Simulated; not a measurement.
# GaH$_{3}$ClO$_{2}$: molecular dynamics (part 1 of 3)

The run: molecular dynamics of GaH$_{3}$ClO$_{2}$, multiplicity 2. Method and program: UKS BHLYP/def2-mTZVP.

It belongs to a series of runs on one base structure; here: dynamics from the highest image of the converged band. Figures and captions count atoms from 1; the log counts them from 0 in places.

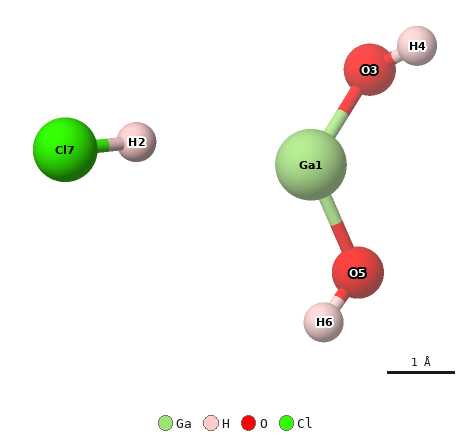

*The input geometry (ball-and-stick view, seen at a tilt; atoms are numbered from 1 in the order of the input). Sticks mark near contacts.*

Bond lengths as drawn: Cl–H 1.29 Å, Ga–O 1.79 Å and H–O 0.96 Å.

## The input
```yaml
crystal:
  periodic: [false, false, false]
  atoms:
    - { symbol: Ga, position_ang: [0.062058, -0.190179, -0.290778] }
    - { symbol: H, position_ang: [0.002332, 0.147247, 2.689608] }
    - { symbol: O, position_ang: [1.602537, -0.042787, -1.187378] }
    - { symbol: H, position_ang: [2.069042, -0.845256, -1.415761] }
    - { symbol: O, position_ang: [-1.430731, -0.490251, -1.232451] }
    - { symbol: H, position_ang: [-2.244322, -0.52193, -0.73199] }
    - { symbol: Cl, position_ang: [-0.270716, 0.144555, 3.952349] }
magnetization:
  spin_polarized: true
  initial_magnetization: 1
basis:
  gaussian: { orbitals: def2-mTZVP }
hamiltonian:
  xc: { name: BHLYP }
md:
  timestep: 0.5
  n_steps: 200
  ensemble: nve
  temperature: 300.0
  initial_velocities: maxwell_boltzmann
  seed: 4703
```

Hardware: 4 threads of Arm Neoverse V2, 24 GiB of memory available, shared host.

Command:
```bash
dft run input.yaml --threads 4 --pin off --max-ram 5120MiB --backend cpu --events-out ev --progress --plain --runs-dir out
```

## Log
```
Engine: dft, aarch64-unknown-linux-gnu
Functional definition: BHLYP
  parameter a = 0.5
  exchange = (1 - a)*b88_x + a*exact_x
  correlation = lyp_c
1135 factors; integrals over basis functions are off by at most 7.6e-4 eV
mean field evaluation 1: about -69033.4177 eV, gradient 5.2e1 eV
mean field evaluation 2: about -69017.3624 eV, gradient 8.3e1 eV
mean field evaluation 4: about -69042.9433 eV, gradient 2.9e0 eV
mean field evaluation 8: about -69043.0225 eV, gradient 2.7e-1 eV
mean field evaluation 16: about -69043.0231 eV, gradient 5.8e-4 eV
mean field -69043.02310700 eV, -2537.2843001402 hartree, gradient 2.4e-5 eV, S^2 0.755802; 0 other end points of the search recorded, 0 dependent functions left out
the calculation of the forces begins
reference -69043.02329178 eV, -2537.2843069310 hartree; 34, 33 occupied and 81, 82 virtual orbitals, 1135 factors
md step     0: t =     0.00 fs  T =   300.0 K  F+E_penalty+E_count = -69043.02310700 eV  E_kin = 0.193890 eV  conserved = -69042.82921700 eV  (35 SCF iters)
these checks for a lower state are left out or cut short: starts, cluster_reference, orbital_swaps, neighbouring_geometries, increment
1135 factors; integrals over basis functions are off by at most 7.5e-4 eV
mean field -69043.02094273 eV, -2537.2842206048 hartree, gradient 1.9e-5 eV, S^2 0.755737; 0 other end points of the search recorded, 0 dependent functions left out
the calculation of the forces begins
reference -69043.02112715 eV, -2537.2842273822 hartree; 34, 33 occupied and 81, 82 virtual orbitals, 1135 factors
md step     1: t =     0.50 fs  T =   296.7 K  F+E_penalty+E_count = -69043.02094273 eV  E_kin = 0.191786 eV  conserved = -69042.82915658 eV  (32 SCF iters)
[... from here on the SCF iterations and repeated set-up lines of each step are left out, up to the last step ...]
md step     2: t =     1.00 fs  T =   287.5 K  F+E_penalty+E_count = -69043.01476341 eV  E_kin = 0.185785 eV  conserved = -69042.82897804 eV  (32 SCF iters)
md step     3: t =     1.50 fs  T =   276.3 K  F+E_penalty+E_count = -69043.00731730 eV  E_kin = 0.178544 eV  conserved = -69042.82877313 eV  (33 SCF iters)
md step     4: t =     2.00 fs  T =   267.8 K  F+E_penalty+E_count = -69043.00173843 eV  E_kin = 0.173081 eV  conserved = -69042.82865708 eV  (32 SCF iters)
md step     5: t =     2.50 fs  T =   264.7 K  F+E_penalty+E_count = -69042.99980100 eV  E_kin = 0.171108 eV  conserved = -69042.82869332 eV  (31 SCF iters)
md step     6: t =     3.00 fs  T =   266.3 K  F+E_penalty+E_count = -69043.00096325 eV  E_kin = 0.172113 eV  conserved = -69042.82885034 eV  (32 SCF iters)
md step     7: t =     3.50 fs  T =   268.9 K  F+E_penalty+E_count = -69043.00283554 eV  E_kin = 0.173807 eV  conserved = -69042.82902808 eV  (32 SCF iters)
md step     8: t =     4.00 fs  T =   268.5 K  F+E_penalty+E_count = -69043.00268944 eV  E_kin = 0.173562 eV  conserved = -69042.82912786 eV  (33 SCF iters)
md step     9: t =     4.50 fs  T =   262.8 K  F+E_penalty+E_count = -69042.99896983 eV  E_kin = 0.169861 eV  conserved = -69042.82910868 eV  (33 SCF iters)
md step    10: t =     5.00 fs  T =   252.1 K  F+E_penalty+E_count = -69042.99195224 eV  E_kin = 0.162956 eV  conserved = -69042.82899593 eV  (33 SCF iters)
md step    11: t =     5.50 fs  T =   239.1 K  F+E_penalty+E_count = -69042.98337471 eV  E_kin = 0.154520 eV  conserved = -69042.82885477 eV  (33 SCF iters)
md step    12: t =     6.00 fs  T =   227.0 K  F+E_penalty+E_count = -69042.97543598 eV  E_kin = 0.146683 eV  conserved = -69042.82875313 eV  (31 SCF iters)
md step    13: t =     6.50 fs  T =   218.2 K  F+E_penalty+E_count = -69042.96972945 eV  E_kin = 0.140996 eV  conserved = -69042.82873383 eV  (32 SCF iters)
md step    14: t =     7.00 fs  T =   213.2 K  F+E_penalty+E_count = -69042.96656597 eV  E_kin = 0.137766 eV  conserved = -69042.82880017 eV  (32 SCF iters)
md step    15: t =     7.50 fs  T =   210.4 K  F+E_penalty+E_count = -69042.96492525 eV  E_kin = 0.136011 eV  conserved = -69042.82891464 eV  (32 SCF iters)
md step    16: t =     8.00 fs  T =   207.4 K  F+E_penalty+E_count = -69042.96305232 eV  E_kin = 0.134040 eV  conserved = -69042.82901247 eV  (31 SCF iters)
md step    17: t =     8.50 fs  T =   201.8 K  F+E_penalty+E_count = -69042.95947503 eV  E_kin = 0.130445 eV  conserved = -69042.82902978 eV  (32 SCF iters)
md step    18: t =     9.00 fs  T =   193.5 K  F+E_penalty+E_count = -69042.95397873 eV  E_kin = 0.125036 eV  conserved = -69042.82894235 eV  (32 SCF iters)
md step    19: t =     9.50 fs  T =   184.4 K  F+E_penalty+E_count = -69042.94794774 eV  E_kin = 0.119156 eV  conserved = -69042.82879199 eV  (30 SCF iters)
md step    20: t =    10.00 fs  T =   178.0 K  F+E_penalty+E_count = -69042.94369822 eV  E_kin = 0.115026 eV  conserved = -69042.82867261 eV  (30 SCF iters)
md step    21: t =    10.50 fs  T =   177.0 K  F+E_penalty+E_count = -69042.94304405 eV  E_kin = 0.114374 eV  conserved = -69042.82867031 eV  (35 SCF iters)
md step    22: t =    11.00 fs  T =   181.3 K  F+E_penalty+E_count = -69042.94600116 eV  E_kin = 0.117203 eV  conserved = -69042.82879837 eV  (32 SCF iters)
md step    23: t =    11.50 fs  T =   188.2 K  F+E_penalty+E_count = -69042.95059745 eV  E_kin = 0.121615 eV  conserved = -69042.82898233 eV  (32 SCF iters)
md step    24: t =    12.00 fs  T =   193.2 K  F+E_penalty+E_count = -69042.95399770 eV  E_kin = 0.124886 eV  conserved = -69042.82911208 eV  (32 SCF iters)
md step    25: t =    12.50 fs  T =   193.5 K  F+E_penalty+E_count = -69042.95417757 eV  E_kin = 0.125063 eV  conserved = -69042.82911461 eV  (33 SCF iters)
md step    26: t =    13.00 fs  T =   188.9 K  F+E_penalty+E_count = -69042.95105612 eV  E_kin = 0.122064 eV  conserved = -69042.82899249 eV  (32 SCF iters)
md step    27: t =    13.50 fs  T =   182.1 K  F+E_penalty+E_count = -69042.94648555 eV  E_kin = 0.117674 eV  conserved = -69042.82881141 eV  (32 SCF iters)
md step    28: t =    14.00 fs  T =   177.3 K  F+E_penalty+E_count = -69042.94325560 eV  E_kin = 0.114596 eV  conserved = -69042.82865931 eV  (32 SCF iters)
md step    29: t =    14.50 fs  T =   178.1 K  F+E_penalty+E_count = -69042.94372740 eV  E_kin = 0.115122 eV  conserved = -69042.82860534 eV  (32 SCF iters)
md step    30: t =    15.00 fs  T =   185.8 K  F+E_penalty+E_count = -69042.94874261 eV  E_kin = 0.120068 eV  conserved = -69042.82867420 eV  (32 SCF iters)
md step    31: t =    15.50 fs  T =   198.7 K  F+E_penalty+E_count = -69042.95722870 eV  E_kin = 0.128390 eV  conserved = -69042.82883850 eV  (33 SCF iters)
md step    32: t =    16.00 fs  T =   212.9 K  F+E_penalty+E_count = -69042.96662954 eV  E_kin = 0.137601 eV  conserved = -69042.82902818 eV  (32 SCF iters)
md step    33: t =    16.50 fs  T =   224.1 K  F+E_penalty+E_count = -69042.97400656 eV  E_kin = 0.144850 eV  conserved = -69042.82915636 eV  (32 SCF iters)
md step    34: t =    17.00 fs  T =   229.4 K  F+E_penalty+E_count = -69042.97739123 eV  E_kin = 0.148233 eV  conserved = -69042.82915809 eV  (33 SCF iters)
md step    35: t =    17.50 fs  T =   228.6 K  F+E_penalty+E_count = -69042.97677451 eV  E_kin = 0.147745 eV  conserved = -69042.82902934 eV  (32 SCF iters)
md step    36: t =    18.00 fs  T =   224.8 K  F+E_penalty+E_count = -69042.97414308 eV  E_kin = 0.145303 eV  conserved = -69042.82884057 eV  (34 SCF iters)
md step    37: t =    18.50 fs  T =   222.3 K  F+E_penalty+E_count = -69042.97238663 eV  E_kin = 0.143684 eV  conserved = -69042.82870226 eV  (33 SCF iters)
md step    38: t =    19.00 fs  T =   224.2 K  F+E_penalty+E_count = -69042.97361843 eV  E_kin = 0.144924 eV  conserved = -69042.82869442 eV  (32 SCF iters)
md step    39: t =    19.50 fs  T =   230.8 K  F+E_penalty+E_count = -69042.97796663 eV  E_kin = 0.149154 eV  conserved = -69042.82881244 eV  (33 SCF iters)
md step    40: t =    20.00 fs  T =   239.3 K  F+E_penalty+E_count = -69042.98364356 eV  E_kin = 0.154670 eV  conserved = -69042.82897372 eV  (34 SCF iters)
md step    41: t =    20.50 fs  T =   246.2 K  F+E_penalty+E_count = -69042.98818279 eV  E_kin = 0.159102 eV  conserved = -69042.82908076 eV  (34 SCF iters)
md step    42: t =    21.00 fs  T =   248.9 K  F+E_penalty+E_count = -69042.98992282 eV  E_kin = 0.160840 eV  conserved = -69042.82908322 eV  (33 SCF iters)
md step    43: t =    21.50 fs  T =   247.3 K  F+E_penalty+E_count = -69042.98880005 eV  E_kin = 0.159803 eV  conserved = -69042.82899702 eV  (36 SCF iters)
md step    44: t =    22.00 fs  T =   243.3 K  F+E_penalty+E_count = -69042.98613357 eV  E_kin = 0.157253 eV  conserved = -69042.82888093 eV  (33 SCF iters)
md step    45: t =    22.50 fs  T =   239.7 K  F+E_penalty+E_count = -69042.98372572 eV  E_kin = 0.154926 eV  conserved = -69042.82879959 eV  (34 SCF iters)
md step    46: t =    23.00 fs  T =   238.4 K  F+E_penalty+E_count = -69042.98285118 eV  E_kin = 0.154058 eV  conserved = -69042.82879354 eV  (33 SCF iters)
md step    47: t =    23.50 fs  T =   239.4 K  F+E_penalty+E_count = -69042.98361068 eV  E_kin = 0.154745 eV  conserved = -69042.82886539 eV  (33 SCF iters)
md step    48: t =    24.00 fs  T =   241.2 K  F+E_penalty+E_count = -69042.98488468 eV  E_kin = 0.155905 eV  conserved = -69042.82898008 eV  (34 SCF iters)
md step    49: t =    24.50 fs  T =   241.1 K  F+E_penalty+E_count = -69042.98488952 eV  E_kin = 0.155812 eV  conserved = -69042.82907725 eV  (34 SCF iters)
md step    50: t =    25.00 fs  T =   236.8 K  F+E_penalty+E_count = -69042.98212908 eV  E_kin = 0.153033 eV  conserved = -69042.82909609 eV  (34 SCF iters)
md step    51: t =    25.50 fs  T =   228.0 K  F+E_penalty+E_count = -69042.97633558 eV  E_kin = 0.147326 eV  conserved = -69042.82900910 eV  (33 SCF iters)
md step    52: t =    26.00 fs  T =   216.7 K  F+E_penalty+E_count = -69042.96887177 eV  E_kin = 0.140023 eV  conserved = -69042.82884923 eV  (34 SCF iters)
md step    53: t =    26.50 fs  T =   206.6 K  F+E_penalty+E_count = -69042.96219853 eV  E_kin = 0.133494 eV  conserved = -69042.82870471 eV  (33 SCF iters)
md step    54: t =    27.00 fs  T =   200.9 K  F+E_penalty+E_count = -69042.95851757 eV  E_kin = 0.129849 eV  conserved = -69042.82866887 eV  (33 SCF iters)
md step    55: t =    27.50 fs  T =   200.5 K  F+E_penalty+E_count = -69042.95835859 eV  E_kin = 0.129585 eV  conserved = -69042.82877401 eV  (33 SCF iters)
md step    56: t =    28.00 fs  T =   202.9 K  F+E_penalty+E_count = -69042.96010342 eV  E_kin = 0.131142 eV  conserved = -69042.82896163 eV  (34 SCF iters)
md step    57: t =    28.50 fs  T =   203.8 K  F+E_penalty+E_count = -69042.96086801 eV  E_kin = 0.131746 eV  conserved = -69042.82912161 eV  (33 SCF iters)
md step    58: t =    29.00 fs  T =   199.6 K  F+E_penalty+E_count = -69042.95817113 eV  E_kin = 0.129006 eV  conserved = -69042.82916524 eV  (34 SCF iters)
md step    59: t =    29.50 fs  T =   189.1 K  F+E_penalty+E_count = -69042.95130291 eV  E_kin = 0.122229 eV  conserved = -69042.82907424 eV  (35 SCF iters)
md step    60: t =    30.00 fs  T =   174.4 K  F+E_penalty+E_count = -69042.94163553 eV  E_kin = 0.112736 eV  conserved = -69042.82889926 eV  (34 SCF iters)
md step    61: t =    30.50 fs  T =   159.6 K  F+E_penalty+E_count = -69042.93186724 eV  E_kin = 0.103144 eV  conserved = -69042.82872344 eV  (34 SCF iters)
md step    62: t =    31.00 fs  T =   148.7 K  F+E_penalty+E_count = -69042.92473343 eV  E_kin = 0.096112 eV  conserved = -69042.82862188 eV  (33 SCF iters)
md step    63: t =    31.50 fs  T =   144.2 K  F+E_penalty+E_count = -69042.92182135 eV  E_kin = 0.093187 eV  conserved = -69042.82863446 eV  (33 SCF iters)
md step    64: t =    32.00 fs  T =   145.7 K  F+E_penalty+E_count = -69042.92293989 eV  E_kin = 0.094187 eV  conserved = -69042.82875270 eV  (33 SCF iters)
md step    65: t =    32.50 fs  T =   150.6 K  F+E_penalty+E_count = -69042.92624786 eV  E_kin = 0.097323 eV  conserved = -69042.82892445 eV  (36 SCF iters)
md step    66: t =    33.00 fs  T =   154.8 K  F+E_penalty+E_count = -69042.92908644 eV  E_kin = 0.100017 eV  conserved = -69042.82906978 eV  (33 SCF iters)
md step    67: t =    33.50 fs  T =   154.9 K  F+E_penalty+E_count = -69042.92922886 eV  E_kin = 0.100113 eV  conserved = -69042.82911542 eV  (34 SCF iters)
md step    68: t =    34.00 fs  T =   150.0 K  F+E_penalty+E_count = -69042.92600923 eV  E_kin = 0.096975 eV  conserved = -69042.82903435 eV  (33 SCF iters)
md step    69: t =    34.50 fs  T =   142.1 K  F+E_penalty+E_count = -69042.92070974 eV  E_kin = 0.091838 eV  conserved = -69042.82887149 eV  (34 SCF iters)
md step    70: t =    35.00 fs  T =   134.8 K  F+E_penalty+E_count = -69042.91584856 eV  E_kin = 0.087123 eV  conserved = -69042.82872515 eV  (33 SCF iters)
md step    71: t =    35.50 fs  T =   131.5 K  F+E_penalty+E_count = -69042.91367787 eV  E_kin = 0.084994 eV  conserved = -69042.82868426 eV  (32 SCF iters)
md step    72: t =    36.00 fs  T =   133.2 K  F+E_penalty+E_count = -69042.91484078 eV  E_kin = 0.086075 eV  conserved = -69042.82876531 eV  (32 SCF iters)
md step    73: t =    36.50 fs  T =   138.0 K  F+E_penalty+E_count = -69042.91811800 eV  E_kin = 0.089214 eV  conserved = -69042.82890400 eV  (33 SCF iters)
md step    74: t =    37.00 fs  T =   142.9 K  F+E_penalty+E_count = -69042.92138937 eV  E_kin = 0.092382 eV  conserved = -69042.82900764 eV  (33 SCF iters)
md step    75: t =    37.50 fs  T =   145.5 K  F+E_penalty+E_count = -69042.92304120 eV  E_kin = 0.094022 eV  conserved = -69042.82901942 eV  (33 SCF iters)
md step    76: t =    38.00 fs  T =   145.3 K  F+E_penalty+E_count = -69042.92285739 eV  E_kin = 0.093913 eV  conserved = -69042.82894485 eV  (32 SCF iters)
md step    77: t =    38.50 fs  T =   144.1 K  F+E_penalty+E_count = -69042.92196557 eV  E_kin = 0.093131 eV  conserved = -69042.82883496 eV  (34 SCF iters)
md step    78: t =    39.00 fs  T =   144.4 K  F+E_penalty+E_count = -69042.92206234 eV  E_kin = 0.093311 eV  conserved = -69042.82875154 eV  (32 SCF iters)
md step    79: t =    39.50 fs  T =   148.1 K  F+E_penalty+E_count = -69042.92444476 eV  E_kin = 0.095706 eV  conserved = -69042.82873827 eV  (34 SCF iters)
md step    80: t =    40.00 fs  T =   155.5 K  F+E_penalty+E_count = -69042.92931302 eV  E_kin = 0.100508 eV  conserved = -69042.82880533 eV  (33 SCF iters)
md step    81: t =    40.50 fs  T =   165.1 K  F+E_penalty+E_count = -69042.93560522 eV  E_kin = 0.106679 eV  conserved = -69042.82892601 eV  (34 SCF iters)
md step    82: t =    41.00 fs  T =   173.9 K  F+E_penalty+E_count = -69042.94142492 eV  E_kin = 0.112381 eV  conserved = -69042.82904399 eV  (34 SCF iters)
md step    83: t =    41.50 fs  T =   179.2 K  F+E_penalty+E_count = -69042.94493508 eV  E_kin = 0.115841 eV  conserved = -69042.82909363 eV  (34 SCF iters)
md step    84: t =    42.00 fs  T =   180.0 K  F+E_penalty+E_count = -69042.94537896 eV  E_kin = 0.116346 eV  conserved = -69042.82903298 eV  (34 SCF iters)
md step    85: t =    42.50 fs  T =   177.7 K  F+E_penalty+E_count = -69042.94370381 eV  E_kin = 0.114826 eV  conserved = -69042.82887782 eV  (34 SCF iters)
md step    86: t =    43.00 fs  T =   175.7 K  F+E_penalty+E_count = -69042.94228802 eV  E_kin = 0.113580 eV  conserved = -69042.82870841 eV  (34 SCF iters)
md step    87: t =    43.50 fs  T =   178.0 K  F+E_penalty+E_count = -69042.94370165 eV  E_kin = 0.115072 eV  conserved = -69042.82862973 eV  (35 SCF iters)
md step    88: t =    44.00 fs  T =   186.3 K  F+E_penalty+E_count = -69042.94912597 eV  E_kin = 0.120426 eV  conserved = -69042.82869994 eV  (34 SCF iters)
md step    89: t =    44.50 fs  T =   199.0 K  F+E_penalty+E_count = -69042.95748236 eV  E_kin = 0.128596 eV  conserved = -69042.82888642 eV  (34 SCF iters)
md step    90: t =    45.00 fs  T =   211.7 K  F+E_penalty+E_count = -69042.96592907 eV  E_kin = 0.136843 eV  conserved = -69042.82908612 eV  (33 SCF iters)
md step    91: t =    45.50 fs  T =   220.1 K  F+E_penalty+E_count = -69042.97141982 eV  E_kin = 0.142225 eV  conserved = -69042.82919441 eV  (33 SCF iters)
md step    92: t =    46.00 fs  T =   221.5 K  F+E_penalty+E_count = -69042.97230330 eV  E_kin = 0.143138 eV  conserved = -69042.82916506 eV  (33 SCF iters)
md step    93: t =    46.50 fs  T =   216.7 K  F+E_penalty+E_count = -69042.96905249 eV  E_kin = 0.140028 eV  conserved = -69042.82902401 eV  (33 SCF iters)
md step    94: t =    47.00 fs  T =   208.9 K  F+E_penalty+E_count = -69042.96388402 eV  E_kin = 0.135040 eV  conserved = -69042.82884379 eV  (33 SCF iters)
md step    95: t =    47.50 fs  T =   202.6 K  F+E_penalty+E_count = -69042.95963532 eV  E_kin = 0.130930 eV  conserved = -69042.82870530 eV  (34 SCF iters)
md step    96: t =    48.00 fs  T =   200.9 K  F+E_penalty+E_count = -69042.95849174 eV  E_kin = 0.129826 eV  conserved = -69042.82866553 eV  (32 SCF iters)
md step    97: t =    48.50 fs  T =   204.8 K  F+E_penalty+E_count = -69042.96107887 eV  E_kin = 0.132339 eV  conserved = -69042.82873964 eV  (34 SCF iters)
md step    98: t =    49.00 fs  T =   212.5 K  F+E_penalty+E_count = -69042.96623191 eV  E_kin = 0.137338 eV  conserved = -69042.82889394 eV  (33 SCF iters)
md step    99: t =    49.50 fs  T =   220.5 K  F+E_penalty+E_count = -69042.97153590 eV  E_kin = 0.142480 eV  conserved = -69042.82905631 eV  (32 SCF iters)
md step   100: t =    50.00 fs  T =   224.8 K  F+E_penalty+E_count = -69042.97446051 eV  E_kin = 0.145315 eV  conserved = -69042.82914502 eV  (32 SCF iters)
md step   101: t =    50.50 fs  T =   223.6 K  F+E_penalty+E_count = -69042.97362436 eV  E_kin = 0.144513 eV  conserved = -69042.82911088 eV  (33 SCF iters)
md step   102: t =    51.00 fs  T =   217.5 K  F+E_penalty+E_count = -69042.96953437 eV  E_kin = 0.140562 eV  conserved = -69042.82897238 eV  (34 SCF iters)
md step   103: t =    51.50 fs  T =   209.6 K  F+E_penalty+E_count = -69042.96428395 eV  E_kin = 0.135470 eV  conserved = -69042.82881387 eV  (33 SCF iters)
md step   104: t =    52.00 fs  T =   203.5 K  F+E_penalty+E_count = -69042.96026752 eV  E_kin = 0.131533 eV  conserved = -69042.82873422 eV  (31 SCF iters)
md step   105: t =    52.50 fs  T =   201.0 K  F+E_penalty+E_count = -69042.95869286 eV  E_kin = 0.129915 eV  conserved = -69042.82877756 eV  (32 SCF iters)
md step   106: t =    53.00 fs  T =   201.2 K  F+E_penalty+E_count = -69042.95891799 eV  E_kin = 0.130015 eV  conserved = -69042.82890283 eV  (33 SCF iters)
md step   107: t =    53.50 fs  T =   201.2 K  F+E_penalty+E_count = -69042.95905963 eV  E_kin = 0.130041 eV  conserved = -69042.82901878 eV  (33 SCF iters)
```

Time and hardware: the BHLYP/def2-mTZVP dynamics run behind this (7 atoms in its input) took 8.7 min of wall time on 4 threads of Arm Neoverse V2. The machine was shared, and the program was a development build.
